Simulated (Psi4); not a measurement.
# Energy and gradient calculation of SiH$_{2}$F$_{2}$

The run: energy and gradient calculation of SiH$_{2}$F$_{2}$. Method and program: TPSSh/STO-3G, RKS (Psi4 1.11).

The geometry comes from this level: GFN2-xTB.

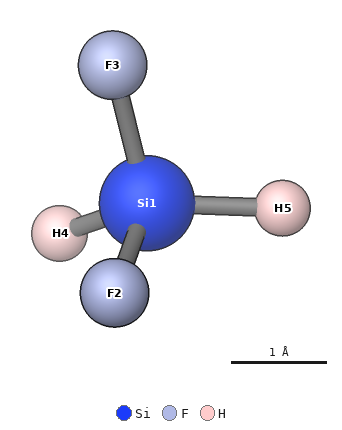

The structure (ball-and-stick view, seen at a tilt; atoms are numbered from 1 in the order of the input). Bond lengths as drawn: F–Si 1.59 Å and H–Si 1.44 Å.

Input file (input.dat)
```
memory 1.6 GB

molecule system {
  Si
  F 1 R2
  F 1 R3 2 A3
  H 1 R4 3 A4 2 D4
  H 1 R5 4 A5 2 D5

  R2 = 1.594086
  R3 = 1.593871
  A3 = 102.98884
  R4 = 1.442356
  A4 = 107.94831
  D4 = 113.95169
  R5 = 1.442934
  A5 = 120.75254
  D5 = 124.58347
  symmetry c1
  no_reorient
  no_com
}

set {
  basis                STO-3G
  puream               true
  e_convergence        1e-09
  d_convergence        1e-08
  scf_type             pk
  dft_radial_points    99
  dft_spherical_points 590
}

energy_value, wavefunction = gradient('tpssh', return_wfn=True)
oeprop(wavefunction, 'LOWDIN_CHARGES', 'DIPOLE', 'MULLIKEN_CHARGES', title='TPSSH')
```

Run on 1 thread of Intel Xeon @ 2.50GHz (Skylake/Cascade Lake), 64 GiB of memory available, shared host.

Launched with:
```bash
psi4 -n 1 input.dat output.dat
```

The program's output
```
Psi4 1.11 release

gradient() will perform analytic gradient computation.

   => Loading Basis Set <=

    Name: STO-3G
    Role: ORBITAL
    Keyword: BASIS

         ---------------------------------------------------------
                                   SCF
                              RKS Reference
                        1 Threads,   1525 MiB Core
         ---------------------------------------------------------

  ==> Geometry <==

    Molecular point group: c1
    Full point group: C1

    Geometry (in Angstrom), charge = 0, multiplicity = 1:

       Center              X                  Y                   Z               Mass
    ------------   -----------------  -----------------  -----------------  -----------------
         SI          -0.000002170771    -0.417418389189    -0.332198494812    27.976926534650
         F           -0.000002170771    -0.417418389189     1.261887505188    18.998403162730
         F           -0.000002170771     1.135671607428    -0.690438954628    18.998403162730
         H           -1.254006146228    -0.975724511457    -0.775097054431     1.007825032230
         H            1.254148248141    -0.976579253126    -0.775486644147     1.007825032230

  Running in c1 symmetry.

  Rotational constants: A =      0.75707  B =      0.27063  C =      0.21552 [cm^-1]
  Rotational constants: A =  22696.49364  B =   8113.33752  C =   6461.26974 [MHz]
  Nuclear repulsion =  119.076701873611697

  Charge       = 0
  Multiplicity = 1
  Electrons    = 34
  Nalpha       = 17
  Nbeta        = 17

  ==> Algorithm <==

  SCF Algorithm Type is PK.
  DIIS enabled.
  MOM disabled.
  Fractional occupation disabled.
  Guess Type is SAD.
  Energy threshold   = 1.00e-09
  Density threshold  = 1.00e-08
  Integral threshold = 1.00e-12

  ==> Primary Basis <==

  Basis Set: STO-3G
    Blend: STO-3G
    Number of shells: 13
    Number of basis functions: 21
    Number of Cartesian functions: 21
    Spherical Harmonics?: true
    Max angular momentum: 1

  ==> DFT Potential <==

   => LibXC <=

    Version 7.1.2

   => Composite Functional: TPSSH <=

    TPSSh Hyb-GGA Exchange-Correlation Functional

    Deriv               =              1
    GGA                 =           TRUE
    Meta                =           TRUE

    Exchange Hybrid     =           TRUE
    MP2 Hybrid          =          FALSE

   => Exchange Functionals <=

    0.9000   Tao, Perdew, Staroverov & Scuseria

   => Exact (HF) Exchange <=

    0.1000               HF

   => Correlation Functionals <=

    1.0000   Tao, Perdew, Staroverov & Scuseria

   => LibXC Density Thresholds  <==

    XC_HYB_MGGA_XC_TPSSH:  1.00E-15

   => Molecular Quadrature <=

    Radial Scheme          =       TREUTLER
    Pruning Scheme         =           NONE
    Nuclear Scheme         =       TREUTLER

    Blocking Scheme        =         OCTREE
    BS radius alpha        =              1
    Pruning alpha          =              1
    Radial Points          =             99
    Spherical Points       =            590
    Total Points           =         276075
    Total Blocks           =           2079
    Max Points             =            256
    Max Functions          =             20
    Weights Tolerance      =       1.00E-15

  ==> Integral Setup <==

  Using in-core PK algorithm.
   Calculation information:
      Number of atoms:                   5
      Number of AO shells:              13
      Number of primitives:             39
      Number of atomic orbitals:        21
      Number of basis functions:        21

      Integral cutoff                 1.00e-12
      Number of threads:                 1

  Performing in-core PK
  Using 53592 doubles for integral storage.
  We computed 3911 shell quartets total.
  Whereas there are 4186 unique shell quartets.

  ==> DiskJK: Disk-Based J/K Matrices <==

    J tasked:                  Yes
    K tasked:                  Yes
    wK tasked:                  No
    Memory [MiB]:              780
    Schwarz Cutoff:          1E-12

  Cached 100.0% of DFT collocation blocks in 0.355 [GiB].

  Minimum eigenvalue in the overlap matrix is 3.1342885510E-01.
  Reciprocal condition number of the overlap matrix is 1.7017395527E-01.
    Using symmetric orthogonalization.

  ==> Pre-Iterations <==

  SCF Guess: Superposition of Atomic Densities via on-the-fly atomic UHF (no occupation information).

   -------------------------
    Irrep   Nso     Nmo
   -------------------------
     A         21      21
   -------------------------
    Total      21      21
   -------------------------

  ==> Iterations <==

                        Total Energy        Delta E     RMS |[F,P]|

   @RKS iter SAD:  -483.17343354289881   -4.83173e+02   0.00000e+00
   @RKS iter   1:  -484.09863913248296   -9.25206e-01   1.36684e-02 DIIS/ADIIS
   @RKS iter   2:  -484.09977605881386   -1.13693e-03   1.44748e-02 DIIS/ADIIS
   @RKS iter   3:  -484.16532893883954   -6.55529e-02   1.17325e-03 DIIS/ADIIS
   @RKS iter   4:  -484.16588786751339   -5.58929e-04   1.20779e-04 DIIS/ADIIS
   @RKS iter   5:  -484.16589357105943   -5.70355e-06   4.63935e-06 DIIS
   @RKS iter   6:  -484.16589357840957   -7.35014e-09   1.27337e-06 DIIS
   @RKS iter   7:  -484.16589357897527   -5.65706e-10   1.03060e-07 DIIS
   @RKS iter   8:  -484.16589357897908   -3.80851e-12   6.99163e-09 DIIS
  Energy and wave function converged.

  ==> Post-Iterations <==

   Electrons on quadrature grid:
      Ntotal   =   33.9999956047 ; deviation = -4.395e-06

    Orbital Energies [Eh]
    ---------------------

    Doubly Occupied:

       1A    -65.282290     2A    -24.201567     3A    -24.201159
       4A     -5.076977     5A     -3.372634     6A     -3.371357
       7A     -3.369880     8A     -1.034436     9A     -1.006593
      10A     -0.457979    11A     -0.343050    12A     -0.285352
      13A     -0.263765    14A     -0.161910    15A     -0.154336
      16A     -0.151858    17A     -0.150703

    Virtual:

      18A      0.274185    19A      0.280899    20A      0.325753
      21A      0.427416

    Final Occupation by Irrep:
              A
    DOCC [    17 ]
    NA   [    17 ]
    NB   [    17 ]

  @RKS Final Energy:  -484.16589357897908

   => Energetics <=

    Nuclear Repulsion Energy =            119.0767018736116967
    One-Electron Energy =                -914.1412727003946657
    Two-Electron Energy =                 349.7811280384137262
    DFT Exchange-Correlation Energy =     -38.8824507906098020
    Empirical Dispersion Energy =           0.0000000000000000
    VV10 Nonlocal Energy =                  0.0000000000000000
    Total Energy =                       -484.1658935789790803

Computation Completed

Properties will be evaluated at   0.000000,   0.000000,   0.000000 [a0]

Properties computed using the SCF density matrix

 Multipole Moments:

 ------------------------------------------------------------------------------------
     Multipole            Electronic (a.u.)      Nuclear  (a.u.)        Total (a.u.)
 ------------------------------------------------------------------------------------

 L = 1.  Multiply by 2.5417464519 to convert [e a0] to [Debye]
 Dipole X            :         -0.0000730            0.0001373            0.0000643
 Dipole Y            :          2.1966047           -2.5168927           -0.3202880
 Dipole Z            :          1.7433882           -1.9999457           -0.2565575
 Magnitude           :                                                    0.4103732

 ------------------------------------------------------------------------------------

	total time  =         13 seconds =       0.22 minutes

         ------------------------------------------------------------
                                   SCF GRAD
         ------------------------------------------------------------

  ==> Geometry <==

    Molecular point group: c1
    Full point group: C1

    Geometry (in Angstrom), charge = 0, multiplicity = 1:

       Center              X                  Y                   Z               Mass
    ------------   -----------------  -----------------  -----------------  -----------------
         SI          -0.000002170771    -0.417418389189    -0.332198494812    27.976926534650
         F           -0.000002170771    -0.417418389189     1.261887505188    18.998403162730
         F           -0.000002170771     1.135671607428    -0.690438954628    18.998403162730
         H           -1.254006146228    -0.975724511457    -0.775097054431     1.007825032230
         H            1.254148248141    -0.976579253126    -0.775486644147     1.007825032230

  Nuclear repulsion =  119.076701873611697

  ==> Basis Set <==

  Basis Set: STO-3G
    Blend: STO-3G
    Number of shells: 13
    Number of basis functions: 21
    Number of Cartesian functions: 21
    Spherical Harmonics?: true
    Max angular momentum: 1

  ==> DirectJKGrad: Integral-Direct SCF Gradients <==

    Gradient:                    1
    J tasked:                  Yes
    K tasked:                  Yes
    wK tasked:                  No
    Integrals threads:           1
    Schwarz Cutoff:          1E-12

  ==> DFT Potential <==

   => LibXC <=

    Version 7.1.2

   => Composite Functional: TPSSH <=

    TPSSh Hyb-GGA Exchange-Correlation Functional

    Deriv               =              1
    GGA                 =           TRUE
    Meta                =           TRUE

    Exchange Hybrid     =           TRUE
    MP2 Hybrid          =          FALSE

   => Exchange Functionals <=

    0.9000   Tao, Perdew, Staroverov & Scuseria

   => Exact (HF) Exchange <=

    0.1000               HF

   => Correlation Functionals <=

    1.0000   Tao, Perdew, Staroverov & Scuseria

   => LibXC Density Thresholds  <==

    XC_HYB_MGGA_XC_TPSSH:  1.00E-15

   => Molecular Quadrature <=

    Radial Scheme          =       TREUTLER
    Pruning Scheme         =           NONE
    Nuclear Scheme         =       TREUTLER

    Blocking Scheme        =         OCTREE
    BS radius alpha        =              1
    Pruning alpha          =              1
    Radial Points          =             99
    Spherical Points       =            590
    Total Points           =         276075
    Total Blocks           =           2079
    Max Points             =            256
    Max Functions          =             20
    Weights Tolerance      =       1.00E-15

  -Total Gradient:
     Atom            X                  Y                   Z
    ------   -----------------  -----------------  -----------------
       1       -0.000207505621     0.011406718406     0.008707540813
       2       -0.000012312103     0.006069582547    -0.040168130496
       3       -0.000022232951    -0.037881818534     0.015049800889
       4       -0.000017679108     0.010326712355     0.008297368227
       5        0.000260544888     0.010189126618     0.008200899481

	total time  =          2 seconds =       0.03 minutes

Properties will be evaluated at   0.000000,   0.000000,   0.000000 [a0]

Properties computed using the TPSSH density matrix

 Multipole Moments:

 ------------------------------------------------------------------------------------
     Multipole            Electronic (a.u.)      Nuclear  (a.u.)        Total (a.u.)
 ------------------------------------------------------------------------------------

 L = 1.  Multiply by 2.5417464519 to convert [e a0] to [Debye]
 Dipole X            :         -0.0000730            0.0001373            0.0000643
 Dipole Y            :          2.1966047           -2.5168927           -0.3202880
 Dipole Z            :          1.7433882           -1.9999457           -0.2565575
 Magnitude           :                                                    0.4103732

 ------------------------------------------------------------------------------------
  Mulliken Charges: (a.u.)
   Center  Symbol    Alpha    Beta     Spin     Total
       1    SI     6.59648  6.59648  0.00000  0.80704
       2     F     4.62815  4.62815  0.00000 -0.25630
       3     F     4.62808  4.62808  0.00000 -0.25617
       4     H     0.57366  0.57366  0.00000 -0.14732
       5     H     0.57363  0.57363  0.00000 -0.14727

   Total alpha = 17.00000, Total beta = 17.00000, Total charge =  0.00000

  Lowdin Charges: (a.u.)
   Center  Symbol    Alpha    Beta     Spin     Total
       1    SI     6.63133  6.63133  0.00000  0.73733
       2     F     4.60606  4.60606  0.00000 -0.21213
       3     F     4.60596  4.60596  0.00000 -0.21193
       4     H     0.57833  0.57833  0.00000 -0.15665
       5     H     0.57831  0.57831  0.00000 -0.15663

  Total alpha = 17.00000, Total beta = 17.00000, Total charge =  0.00000

    Psi4 run time: 0:00:15.34
```

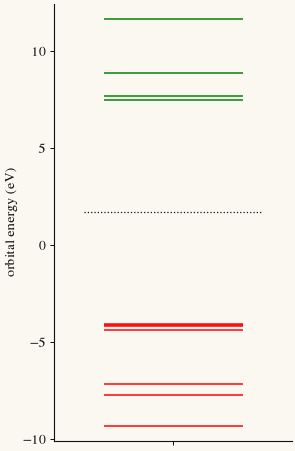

Orbital energies near the frontier; the dotted line parts filled from empty levels, and levels within 0.02 eV of each other stand side by side. Highest filled −4.10 eV, lowest empty 7.46 eV, 11.56 eV apart.

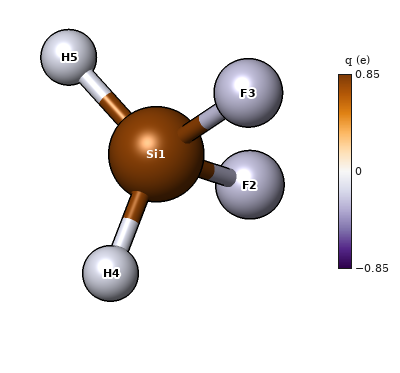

Mulliken charges, as the colour of each atom (ball-and-stick view, seen at an oblique angle; atoms are numbered from 1 in the order of the input). By element: Si +0.81, F −0.26 and H −0.15 e.

Key numbers

- outcome: converged
- total energy: −484.165894 hartree
- basis functions: 21
- largest force: 2.096 eV/Å
- HOMO: −4.10 eV
- LUMO: 7.46 eV
- dipole moment: 1.04 D
- wall time: 17 s
- peak memory: 0.59 GiB
